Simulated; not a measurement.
## Electronic structure of C2H7AlB (doublet) in real space

Input

```
crystal:
  periodic: [false, false, false]
  atoms:
    - {symbol: C, position_ang: [-0.918551, 1.188472, 0.084867]}
    - {symbol: C, position_ang: [-3.184788, 0.377893, 1.414612]}
    - {symbol: Al, position_ang: [0.369293, -0.248169, 0.697487]}
    - {symbol: B, position_ang: [-1.881043, 1.262228, 1.285528]}
    - {symbol: H, position_ang: [-1.318279, 0.787934, -0.872448]}
    - {symbol: H, position_ang: [-0.264812, 2.063629, -0.112604]}
    - {symbol: H, position_ang: [-1.592260, 2.001435, 2.215277]}
    - {symbol: H, position_ang: [-4.068630, 1.056758, 1.445658]}
    - {symbol: H, position_ang: [-3.214607, -0.170575, 2.381767]}
    - {symbol: H, position_ang: [-3.351050, -0.346374, 0.589936]}
    - {symbol: H, position_ang: [0.168378, -0.993108, 2.122208]}
basis:
  gaussian: {orbitals: def2-TZVPD}
hamiltonian: {xc: pbe0}
magnetization: {spin_polarized: true, initial_magnetization: 1}
output: {forces: true, orbitals: {seedname: orbitals}}
```

Run with:

```sh
dft run input.yaml --threads 2 --pin off --max-ram 4350MiB --events-out events.jsonl --progress --plain --runs-dir runs
```

Geometry: BLYP-D3(BJ)/def2-SVP.

Method: isolated molecule in a Gaussian basis; Kohn-Sham density functional theory, functional PBE0.

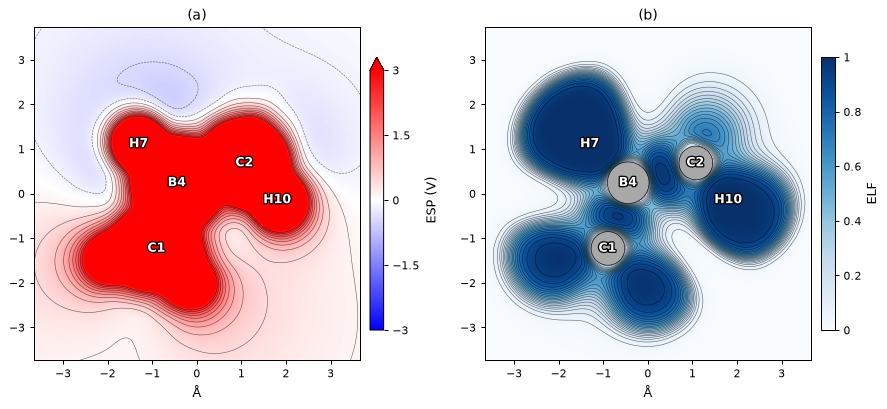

Figure 1. (a) molecular electrostatic potential; (b) electron localisation function on the plane of atoms C1, B4 and C2. Grey discs cover the atomic cores in the ELF map.

**Interpret the plot.**

- Atoms in the plane: C, B and H.
- C–B (1.54 Å): the ELF peaks at about 0.95 between the atoms; a shared electron pair.
- C–H (1.11 Å): the ELF climbs to about 1 towards the hydrogen, as it does in any bond to H: a covalent bond by its length.
- C–B (1.58 Å): the ELF peaks at about 1 between the atoms, as expected for a covalent bond.
- B–H (1.22 Å): the ELF climbs to about 1 towards the hydrogen (a covalent bond by its length).
- In this plane, outside the dense part of the molecule, the potential is most negative (−0.6 V) near H7.

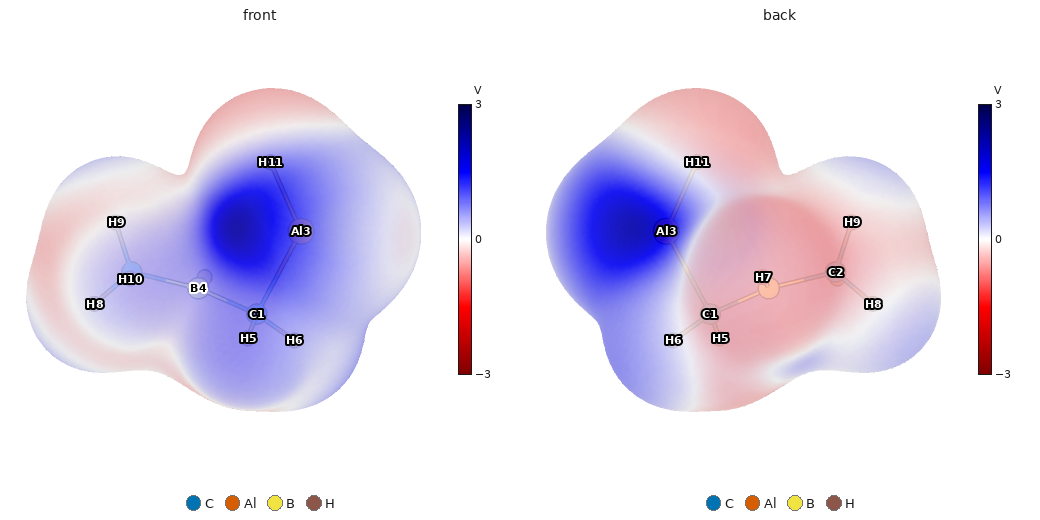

Figure 2. The molecular electrostatic potential painted on the density surface at 0.001 e/bohr³, seen from the front and from behind; the colour scale runs from red (negative) to blue (positive).

**Where is the surface potential most negative and most positive?**

The most negative region (about −0.5 V) lies over H7, the most positive (about +2.1 V) over Al3.

**What dipole moment does the calculation give?**

Its dipole moment is 1.25 D.

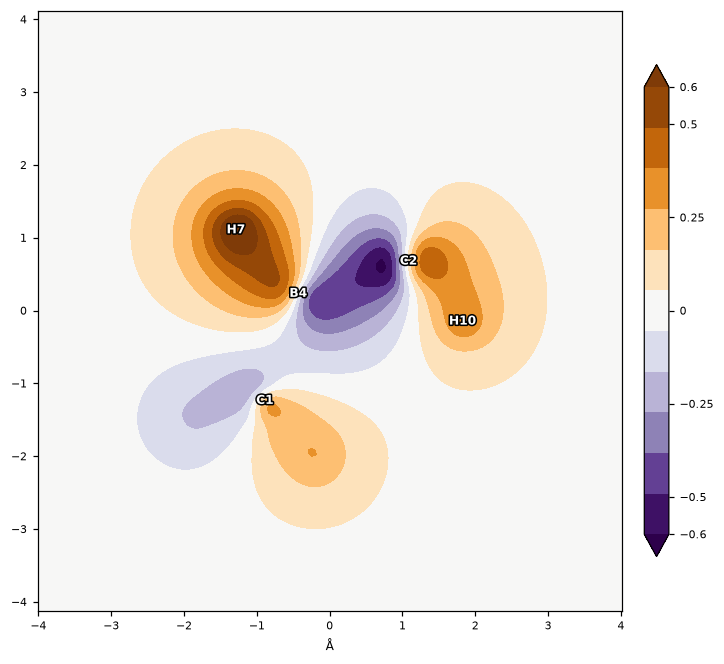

Figure 3. The HOMO−1 (β) on the plane of atoms C2, B4 and H7 (values in Å⁻³ᐟ²; the overall sign is arbitrary).

**What is the character of this orbital?**

It lies mainly on B4 (about 30 %), H7 (about 25 %), C2 (about 20 %) and C1 (about 10 %). Its energy is −8.55 eV.

Run time: the run behind this (11 atoms in its input) needed 11 s of wall time on 2 threads of Intel Xeon Platinum 8488C (Sapphire Rapids). The host was shared, so the time is rough. The program was a development build.
